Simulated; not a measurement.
# Density of states of glassy 66P₂O₅-34MgO (mol %)

Glassy 66P₂O₅-34MgO (mol %). The cell has 153 atoms. It was melted and quenched with a classical force field, then relaxed with the functional used here. Computed with PBE (a plane-wave cutoff of 420 eV and the Γ point alone). The curves show what each element contributes.

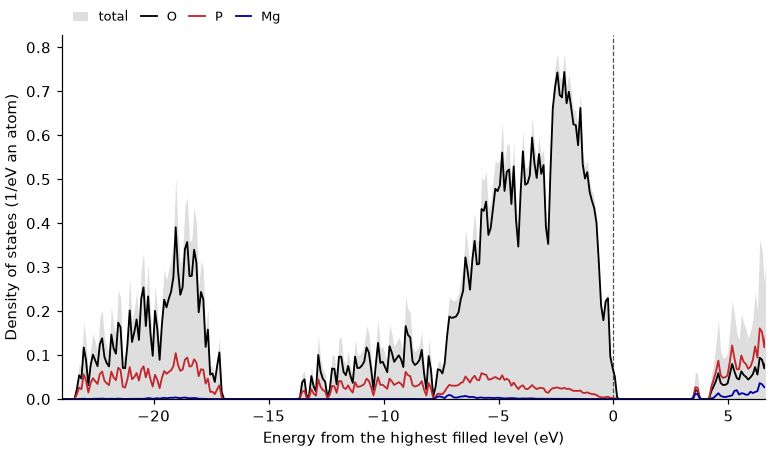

Filled and empty levels are 3.6 eV apart. Only the Γ point was run; other k-points may narrow this a little. The uppermost 1.5 eV of filled states are almost all O p. The coloured curves come from projections on atomic orbitals, which miss part of the empty states. The lone peak at 3.6 eV is a single level: the Γ point catches only the bottom of that band, and more k-points would fill the empty stretch above it. Gaps from PBE are as a rule too small. Another cell of the same composition would give somewhat different levels, above all at the edges of the gap, where single levels can stand apart from the rest.

The run (SCF and DOS, PBE, Mg10P38O105, 153 atoms, k-mesh 1×1×1, cutoff 420 eV) took 78 s on 4 threads of Arm Neoverse V1, shared host.
